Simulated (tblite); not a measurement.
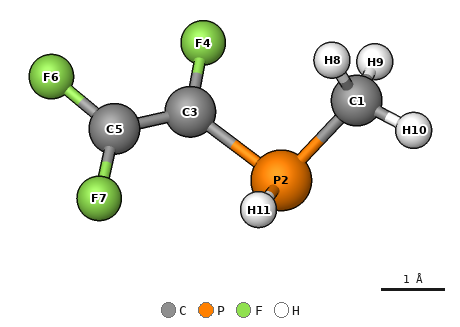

C$_{3}$H$_{4}$F$_{3}$P, before the relaxation. Style: ball-and-stick. Shown at a tilt.

Method: GFN2-xTB geometry optimisation, gas phase (tblite 0.8.0).

```xyz
11

C    -1.8462   -0.0901    0.1585
P    -0.5229    0.5818   -0.9142
C     0.8899   -0.4609   -0.3095
F     0.6784   -1.7792   -0.1807
C     2.0795    0.0487   -0.0110
F     3.0581   -0.7698    0.4115
F     2.3285    1.3767   -0.1387
H    -1.5587   -0.0770    1.2186
H    -2.1011   -1.1164   -0.1242
H    -2.7605    0.5222    0.0589
H    -0.2397    1.7667   -0.1951
```

**Where does the relaxation end?**

Over 58 geometry steps the energy falls by 4.54 kcal/mol. The atom that moves furthest after the best rigid fit is F7 (0.27 Å). By element the largest moves are F 0.27 Å, H 0.18 Å, P 0.13 Å, C 0.08 Å. Near-neighbour distances that change, for instance: C5–F7 1.357 → 1.330 Å, P2–C3 1.857 → 1.835 Å, C1–P2 1.831 → 1.851 Å, C5–F6 1.344 → 1.325 Å. Among the angles between lasting bonds that change: F6–C5–F7 119.5° → 110.7°, C3–C5–F6 119.3° → 126.9°, C3–P2–H11 98.8° → 93.5°.

The structure at the end:

```xyz
11

C    -1.8282   -0.0641    0.2133
P    -0.5720    0.5155   -1.0163
C     0.8408   -0.4536   -0.3579
F     0.6689   -1.7892   -0.4229
C     2.0168    0.0202    0.0361
F     3.0707   -0.6843    0.4204
F     2.2670    1.3234    0.1212
H    -1.4811    0.0695    1.2359
H    -2.0360   -1.1178    0.0311
H    -2.7454    0.5009    0.0589
H    -0.1962    1.6823   -0.3458
```

After the run, drawn alike:

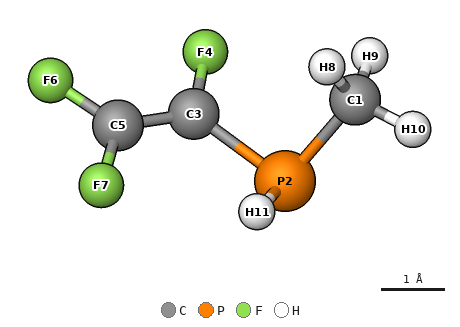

The GFN2-xTB geometry optimisation behind this (11 atoms in its input) needed 0.28 s of wall time on one thread of Arm Neoverse V1, with a peak memory of 0.18 GiB. The host was shared with other jobs.
